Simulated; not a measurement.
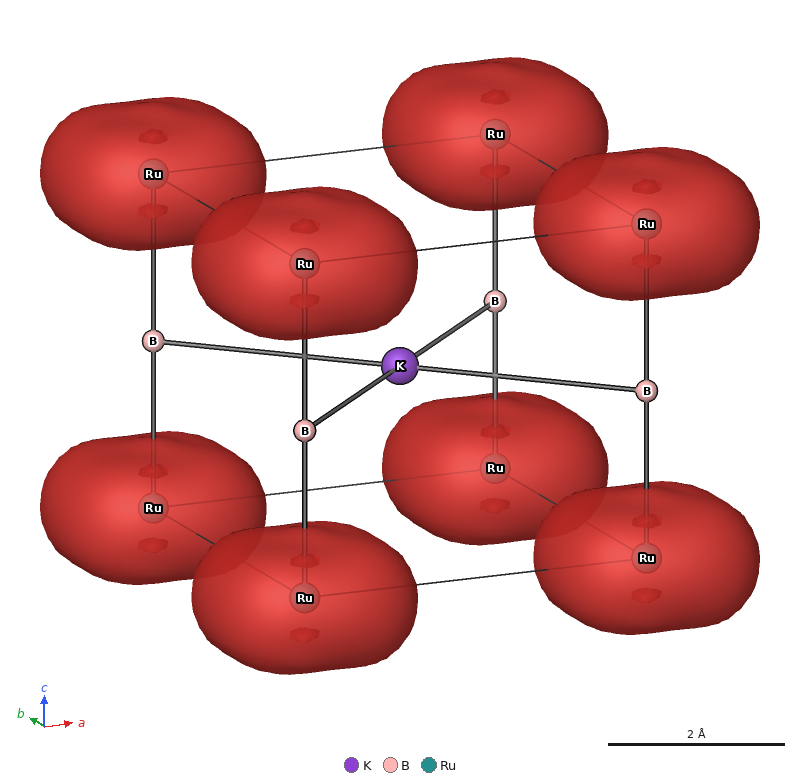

Figure 1: KBRu. Isosurfaces of the spin density (up minus down) at +0.03 (red) and −0.03 e/Å³ (blue), seen slightly off an axis. Sticks mark near contacts.

Space group P4/mmm; a structure generated by program, which may or may not match a known phase; spin-polarised.

The calculation used DFT PBE, scalar-relativistic, plane waves, PAW.

Where is the spin, and how is it ordered?

Answer. The largest spin moments sit on Ru: +0.5 μB in one cell of 3 atoms, with smaller moments on other sites: B (up to −0.05 μB): parallel main moments, as the calculation's own cell holds one site of this kind. The cell of the calculation (3 atoms) carries 0.7 μB of net spin moment. Only one sign reaches the isovalue.

The PBE cell relaxation behind this (3 atoms in its input) took 1.8 min of wall time on one thread of Intel Xeon 6975P-C (Granite Rapids), with a peak memory of 0.74 GiB. The host was shared, and the program was a development build.
